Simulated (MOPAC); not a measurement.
**Frequency calculation of C₂H₄FSi (part 1 of 2)**

The run: frequency calculation of C₂H₄FSi, multiplicity 2, SMILES C=C[SiH]F. Method and program: PM7-, unrestricted, COSMO solvent dmso (MOPAC 23.2.5).

The geometry was optimised with PM7-.

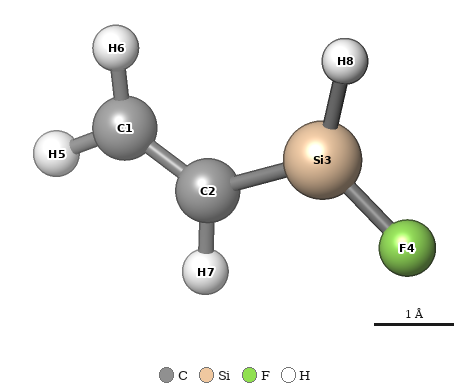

**Figure 1.** The input geometry (ball-and-stick view, seen at a tilt; atoms are numbered from 1 in the order of the input). Bond lengths as drawn: C–C 1.34 Å, C–H 1.08 to 1.12 Å, C–Si 1.75 Å, F–Si 1.56 Å and H–Si 1.44 Å.

## Input (job.mop)
```
PM7- FORCE LET UHF DOUBLET THERMO(200,400,100) EPS=46.8 THREADS=1 AUX(PRECISION=6)
C2H4FSi, PM7-
C=C[SiH]F
C 0.000000 1 0.000000 1 0.000000 1
C 1.344132 1 0.000000 1 0.000000 1
Si 2.403803 1 1.395333 1 0.000000 1
F 3.942903 1 1.112543 1 0.004289 1
H -0.582573 1 -0.918036 1 0.001039 1
H -0.647251 1 0.870772 1 -0.000979 1
H 1.869922 1 -0.984446 1 0.001393 1
H 1.975322 1 2.769887 1 -0.005204 1
```

Launched with:
```bash
mopac job.mop
```

## Log
```
MOPAC v23.2.5
PM7- CALCULATION RESULTS

 *  PM7        - The PM7 Hamiltonian to be used
 *  DOUBLET    - SPIN STATE DEFINED AS A DOUBLET
 *  UHF        - UNRESTRICTED HARTREE-FOCK CALCULATION
 *  EPS=46.8   - USE COSMO IMPLICIT SOLVATION MODEL
 *  LET        - OVERRIDE SOME SAFETY CHECKS
 *  FORCE      - FORCE CALCULATION SPECIFIED
 *  THREADS=1  - MULTI-THREADING NOT USED
 *  AUX        - OUTPUT AUXILIARY INFORMATION
 *  THERMO     - THERMODYNAMIC QUANTITIES TO BE CALCULATED
PM7- FORCE LET UHF DOUBLET THERMO(200,400,100) EPS=46.8 THREADS=1 AUX(PRECISION=6)
 C2H4FSi, PM7-
 C=C[SiH]F
   ATOM   CHEMICAL          X               Y               Z
  NUMBER   SYMBOL      (ANGSTROMS)     (ANGSTROMS)     (ANGSTROMS)

     1       C          0.00000000  *   0.00000000  *   0.00000000  *
     2       C          1.34413200  *   0.00000000  *   0.00000000  *
     3      Si          2.40380300  *   1.39533300  *   0.00000000  *
     4       F          3.94290300  *   1.11254300  *   0.00428900  *
     5       H         -0.58257300  *  -0.91803600  *   0.00103900  *
     6       H         -0.64725100  *   0.87077200  *  -0.00097900  *
     7       H          1.86992200  *  -0.98444600  *   0.00139300  *
     8       H          1.97532200  *   2.76988700  *  -0.00520400  *

          CARTESIAN COORDINATES

    NO.       ATOM           X           Y           Z

     1         C          0.0000      0.0000      0.0000
     2         C          1.3441      0.0000      0.0000
     3        Si          2.4038      1.3953      0.0000
     4         F          3.9429      1.1125      0.0043
     5         H         -0.5826     -0.9180      0.0010
     6         H         -0.6473      0.8708     -0.0010
     7         H          1.8699     -0.9844      0.0014
     8         H          1.9753      2.7699     -0.0052

           Empirical Formula: C2 H4 Si F  =     8 atoms

      MOLECULAR POINT GROUP   :   Cs

 DOUBLET STATE CALCULATION

          UHF CALCULATION, NO. OF ALPHA ELECTRONS =   12
                           NO. OF BETA  ELECTRONS =   11

          HEAT OF FORMATION =     -75.161887 KCALS/MOLE

          CARTESIAN COORDINATE DERIVATIVES

   NUMBER  ATOM         X            Y            Z

     1       C      0.009414    -0.017740     0.025726
     2       C     -0.006275     0.017015    -0.085480
     3      Si     -0.001601     0.007533     0.054258
     4       F      0.000991    -0.001754    -0.001874
     5       H     -0.002563    -0.001397     0.008604
     6       H     -0.000690    -0.000907     0.001615
     7       H      0.000382    -0.001819    -0.001813
     8       H      0.000341    -0.000929    -0.001035

 DIPOLE           X         Y         Z       TOTAL
 POINT-CHG.    -3.930     0.368    -0.009     3.947
 HYBRID         1.171    -0.878     0.004     1.464
 SUM           -2.759    -0.510    -0.005     2.806

          GRADIENT NORM =   0.10866

          MOLECULAR WEIGHT =   75.14

          ROTATIONAL CONSTANTS IN CM(-1)

          A =    0.90939218   B =    0.10508606   C =    0.09420065

           PRINCIPAL MOMENTS OF INERTIA IN UNITS OF 10**(-40)*GRAM-CM**2

          A =       30.7818   B =      266.3793   C =      297.1609

          ORIENTATION OF MOLECULE IN FORCE CALCULATION

    NO.       ATOM         X         Y         Z

     1          C      -2.1454   -0.8262   -0.0010
     2          C      -0.8013   -0.8262   -0.0010
     3         Si       0.2584    0.5692   -0.0010
     4          F       1.7975    0.2864    0.0033
     5          H      -2.7280   -1.7442    0.0000
     6          H      -2.7927    0.0446   -0.0020
     7          H      -0.2755   -1.8106    0.0004
     8          H      -0.1701    1.9437   -0.0062

    FIRST DERIVATIVES WILL BE USED IN THE CALCULATION OF SECOND DERIVATIVES

          ESTIMATED TIME TO COMPLETE CALCULATION =        0.56 SECONDS

    FOR POINT-GROUP Cs   THERE ARE   2 UNIQUE SYMMETRY FUNCTIONS.

 STEP:   1 TIME =     0.01 SECS, INTEGRAL =      0.01 TIME LEFT: 172799.98
 STEP:   2 TIME =     0.01 SECS, INTEGRAL =      0.02 TIME LEFT: 172799.97
 STEP:   3 TIME =     0.01 SECS, INTEGRAL =      0.03 TIME LEFT: 172799.96
 STEP:   4 TIME =     0.01 SECS, INTEGRAL =      0.04 TIME LEFT: 172799.95
 STEP:   5 TIME =     0.01 SECS, INTEGRAL =      0.05 TIME LEFT: 172799.94
 STEP:   6 TIME =     0.01 SECS, INTEGRAL =      0.05 TIME LEFT: 172799.93
 STEP:   7 TIME =     0.01 SECS, INTEGRAL =      0.06 TIME LEFT: 172799.93
 STEP:   8 TIME =     0.01 SECS, INTEGRAL =      0.07 TIME LEFT: 172799.92
 STEP:   9 TIME =     0.01 SECS, INTEGRAL =      0.08 TIME LEFT: 172799.91
 STEP:  10 TIME =     0.01 SECS, INTEGRAL =      0.09 TIME LEFT: 172799.90
 STEP:  11 TIME =     0.01 SECS, INTEGRAL =      0.09 TIME LEFT: 172799.89
 STEP:  12 TIME =     0.01 SECS, INTEGRAL =      0.10 TIME LEFT: 172799.89
 STEP:  13 TIME =     0.01 SECS, INTEGRAL =      0.11 TIME LEFT: 172799.88
 STEP:  14 TIME =     0.01 SECS, INTEGRAL =      0.12 TIME LEFT: 172799.87
 STEP:  15 TIME =     0.01 SECS, INTEGRAL =      0.12 TIME LEFT: 172799.86
 STEP:  16 TIME =     0.01 SECS, INTEGRAL =      0.13 TIME LEFT: 172799.86
 STEP:  17 TIME =     0.00 SECS, INTEGRAL =      0.14 TIME LEFT: 172799.85
 STEP:  18 TIME =     0.00 SECS, INTEGRAL =      0.14 TIME LEFT: 172799.85
 STEP:  19 TIME =     0.01 SECS, INTEGRAL =      0.15 TIME LEFT: 172799.84
 STEP:  20 TIME =     0.01 SECS, INTEGRAL =      0.16 TIME LEFT: 172799.83
 STEP:  21 TIME =     0.01 SECS, INTEGRAL =      0.16 TIME LEFT: 172799.82
 STEP:  22 TIME =     0.01 SECS, INTEGRAL =      0.17 TIME LEFT: 172799.82
 STEP:  23 TIME =     0.01 SECS, INTEGRAL =      0.18 TIME LEFT: 172799.81
 STEP:  24 TIME =     0.00 SECS, INTEGRAL =      0.18 TIME LEFT: 172799.80

(To convert to Hartree/Bohr^2, multiply by (10^(-21) x N x a0^2)/(4.184 x 627.51) =  0.0642)

           FORCE MATRIX IN MILLIDYNES/ANGSTROM

                  C  1       C  2      Si  3       F  4       H  5       H  6
 ------------------------------------------------------------------------------
     C    1  14.424324
     C    2   8.902322  13.064974
    Si    3   0.883116   1.921712   8.875806
     F    4   0.030244   0.313581   5.216381   5.548514
     H    5   3.483679   0.805050   0.101667   0.011956   4.222173
     H    6   3.514369   0.705426   0.124823   0.015453   0.468488   4.209972
     H    7   0.833367   3.281264   0.553121   0.027246   0.088561   0.138740
     H    8   0.014276   0.149123   3.114838   0.228840   0.003846   0.005340

                  H  7       H  8
 ------------------------------
     H    7   4.083955
     H    8   0.015767   3.250656

          HEAT OF FORMATION =     -75.161887 KCALS/MOLE

          ZERO POINT ENERGY      30.965 KCAL/MOL

           NORMAL COORDINATE ANALYSIS (Total motion = 1 Angstrom)

   Root No.       1         2         3         4         5         6         7         8

                 1 A"      1 A'      2 A'      2 A"      3 A"      3 A'      4 A'      5 A'

                 100.6     198.3     345.9     358.9     482.3     673.1     730.6     912.6

           1   -0.0002   -0.0199    0.1053   -0.0000   -0.0000    0.0452    0.0158    0.0221
           2    0.0002    0.0806    0.0794    0.0000    0.0000    0.0303    0.0033    0.0281
           3    0.0923   -0.0002    0.0000    0.0029    0.0183    0.0000    0.0000   -0.0001
           4    0.0002   -0.0172    0.1022   -0.0000    0.0001    0.0460    0.0145    0.0254
           5   -0.0002   -0.0654   -0.0707    0.0000   -0.0002    0.1535   -0.0018    0.0265
           6   -0.0989   -0.0001    0.0002    0.0120   -0.0839   -0.0002    0.0000    0.0001
           7    0.0001    0.0022   -0.0475    0.0001   -0.0000   -0.0201   -0.0251   -0.2583
           8   -0.0001   -0.0805    0.0154   -0.0001    0.0001   -0.0784   -0.0305    0.0148
           9   -0.0518    0.0003   -0.0001   -0.0436    0.0266    0.0001    0.0000   -0.0005
          10   -0.0001    0.0340   -0.0689   -0.0000    0.0000   -0.0326   -0.0270    0.3443
          11    0.0001    0.1051   -0.0403    0.0000   -0.0000    0.0068    0.0311   -0.0632
          12    0.0792   -0.0002   -0.0001    0.0183   -0.0051   -0.0001   -0.0001    0.0009
          13   -0.0001   -0.1232   -0.0119   -0.0002   -0.0007    0.2163    0.0054    0.0722
          14    0.0001    0.1463    0.1550    0.0002    0.0008   -0.0866    0.0106   -0.0114
          15    0.0689   -0.0007   -0.0004    0.1139    0.4206    0.0006   -0.0000    0.0002
          16   -0.0005    0.0716    0.2026    0.0002    0.0005   -0.0946    0.0239   -0.0357
          17    0.0005    0.1504    0.1565   -0.0002   -0.0006   -0.0794    0.0104   -0.0118
          18    0.2844    0.0001    0.0001   -0.1151   -0.2887   -0.0001    0.0001   -0.0004
          19    0.0005   -0.1016    0.0591   -0.0002   -0.0001    0.0795    0.0179    0.0922
          20   -0.0005   -0.1033   -0.0802    0.0002    0.0002    0.1392   -0.0068    0.0505
          21   -0.2840   -0.0004    0.0001    0.1080    0.0810   -0.0000   -0.0000    0.0004
          22    0.0001   -0.1077   -0.1030   -0.0010    0.0001   -0.1109    0.7989    0.0131
          23   -0.0001   -0.1123   -0.0049    0.0011   -0.0001   -0.1073    0.2305    0.1021
          24   -0.0405    0.0005    0.0000    0.5861   -0.0757   -0.0001    0.0010   -0.0006

   Root No.       9        10        11        12        13        14        15        16

                 4 A"      6 A'      5 A"      7 A'      8 A'      9 A'     10 A'     11 A'

                 941.0    1027.5    1083.4    1258.0    1378.4    1686.5    2374.0    2660.4

           1   -0.0000    0.0048    0.0002   -0.0218   -0.0278   -0.2783   -0.0003   -0.0004
           2    0.0000    0.0591   -0.0002    0.0544    0.0008   -0.0000    0.0003    0.0230
           3    0.0011   -0.0001   -0.0998   -0.0001   -0.0001   -0.0004    0.0000   -0.0000
           4    0.0001    0.0051   -0.0001   -0.0259   -0.0350    0.2854    0.0004    0.0217
           5   -0.0001   -0.0412    0.0001   -0.0640   -0.0078    0.0043    0.0003   -0.0302
           6   -0.0735    0.0001    0.0386    0.0001   -0.0001    0.0004    0.0000    0.0001
           7   -0.0000    0.0023    0.0000    0.0058   -0.0000    0.0003    0.0102   -0.0007
           8    0.0000    0.0090   -0.0000   -0.0021    0.0010    0.0020   -0.0321   -0.0018
           9    0.0053    0.0000   -0.0003    0.0000    0.0000    0.0001    0.0000   -0.0000
          10   -0.0000   -0.0008   -0.0000   -0.0024    0.0006   -0.0026   -0.0005    0.0001
          11   -0.0000   -0.0005    0.0000    0.0009    0.0002   -0.0018   -0.0006    0.0000
          12   -0.0008   -0.0000    0.0001   -0.0000    0.0000   -0.0002    0.0000    0.0000
          13    0.0002    0.2752   -0.0007    0.0855    0.3737   -0.0459    0.0016   -0.1195
          14   -0.0002   -0.1489    0.0008   -0.0355   -0.2564   -0.1249    0.0019   -0.1601
          15   -0.0935    0.0007    0.4177    0.0002    0.0011    0.0002    0.0001    0.0001
          16   -0.0005   -0.2511   -0.0006   -0.1642    0.3546   -0.0798    0.0004    0.1356
          17    0.0005   -0.1670    0.0007   -0.0660    0.2836    0.1483   -0.0022   -0.1638
          18    0.2833   -0.0001    0.3805   -0.0000    0.0000   -0.0001   -0.0001    0.0005
          19   -0.0009   -0.2063    0.0001    0.5270    0.0102    0.0772    0.0068   -0.2540
          20    0.0010   -0.1504   -0.0001    0.2602    0.0230   -0.0969   -0.0062    0.4556
          21    0.5387   -0.0001   -0.0623    0.0003   -0.0000    0.0001    0.0002   -0.0012
          22   -0.0000    0.0146   -0.0000    0.0045    0.0011    0.0057   -0.2867    0.0005
          23    0.0000    0.0127    0.0000   -0.0047    0.0020    0.0006    0.9063    0.0036
          24    0.0038    0.0001    0.0006    0.0001   -0.0000    0.0003   -0.0024   -0.0001

   Root No.      17        18

                12 A'     13 A'

                2690.6    2758.1

           1    0.0034   -0.0434
           2   -0.0422   -0.0013
           3    0.0001   -0.0001
           4    0.0096   -0.0015
           5   -0.0192   -0.0001
           6    0.0000    0.0000
           7   -0.0001   -0.0004
           8   -0.0008   -0.0001
           9    0.0000   -0.0000
          10    0.0000    0.0002
          11    0.0000   -0.0000
          12   -0.0000    0.0000
          13    0.1977    0.2575
          14    0.2675    0.4017
          15   -0.0002   -0.0003
          16   -0.2175    0.2775
          17    0.2525   -0.3760
          18   -0.0008    0.0011
          19   -0.1332    0.0062
          20    0.2318   -0.0044
          21   -0.0007    0.0001
          22    0.0005    0.0005
          23    0.0020   -0.0024
          24    0.0000   -0.0001

           MASS-WEIGHTED COORDINATE ANALYSIS (NORMAL COORDINATES)

   Root No.       1         2         3         4         5         6         7         8

                 1 A"      1 A'      2 A'      2 A"      3 A"      3 A'      4 A'      5 A'

                 100.6     198.3     345.9     358.9     482.3     673.1     730.6     912.6

           1   -0.0007   -0.0848    0.4374   -0.0000   -0.0002    0.1914    0.0622    0.0371
           2    0.0008    0.3431    0.3296    0.0000    0.0002    0.1282    0.0131    0.0472
           3    0.4186   -0.0010    0.0001    0.0148    0.1025    0.0001    0.0002   -0.0002
           4    0.0007   -0.0731    0.4245   -0.0001    0.0008    0.1949    0.0570    0.0426
           5   -0.0008   -0.2787   -0.2936    0.0001   -0.0009    0.6503   -0.0069    0.0444
           6   -0.4488   -0.0002    0.0010    0.0624   -0.4696   -0.0008    0.0000    0.0001
           7    0.0006    0.0144   -0.3013    0.0006   -0.0004   -0.1305   -0.1507   -0.6626
           8   -0.0007   -0.5243    0.0980   -0.0007    0.0004   -0.5079   -0.1829    0.0379
           9   -0.3592    0.0018   -0.0004   -0.3462    0.2276    0.0005    0.0002   -0.0014
          10   -0.0008    0.1822   -0.3596   -0.0002    0.0001   -0.1740   -0.1331    0.7264
          11    0.0008    0.5631   -0.2105    0.0002   -0.0001    0.0364    0.1533   -0.1334
          12    0.4520   -0.0011   -0.0004    0.1196   -0.0361   -0.0003   -0.0007    0.0018
          13   -0.0001   -0.1519   -0.0143   -0.0003   -0.0011    0.2656    0.0061    0.0351
          14    0.0002    0.1805    0.1864    0.0003    0.0013   -0.1063    0.0120   -0.0055
          15    0.0906   -0.0009   -0.0005    0.1713    0.6816    0.0007   -0.0000    0.0001
          16   -0.0006    0.0884    0.2438    0.0003    0.0008   -0.1162    0.0271   -0.0174
          17    0.0007    0.1856    0.1882   -0.0003   -0.0009   -0.0975    0.0119   -0.0057
          18    0.3737    0.0001    0.0002   -0.1730   -0.4679   -0.0001    0.0001   -0.0002
          19    0.0006   -0.1254    0.0711   -0.0003   -0.0002    0.0976    0.0204    0.0448
          20   -0.0007   -0.1274   -0.0965    0.0003    0.0003    0.1709   -0.0077    0.0245
          21   -0.3733   -0.0005    0.0001    0.1624    0.1313   -0.0000   -0.0000    0.0002
          22    0.0001   -0.1329   -0.1239   -0.0015    0.0002   -0.1362    0.9083    0.0064
          23   -0.0001   -0.1386   -0.0059    0.0017   -0.0002   -0.1317    0.2620    0.0496
          24   -0.0532    0.0006    0.0000    0.8809   -0.1227   -0.0001    0.0011   -0.0003

   Root No.       9        10        11        12        13        14        15        16

                 4 A"      6 A'      5 A"      7 A'      8 A'      9 A'     10 A'     11 A'

                 941.0    1027.5    1083.4    1258.0    1378.4    1686.5    2374.0    2660.4
```

The MOPAC run behind this (8 atoms in its input) needed 0.24 s of wall time on one thread of Intel Xeon 6975P-C (Granite Rapids). The host was shared, so the time is rough.
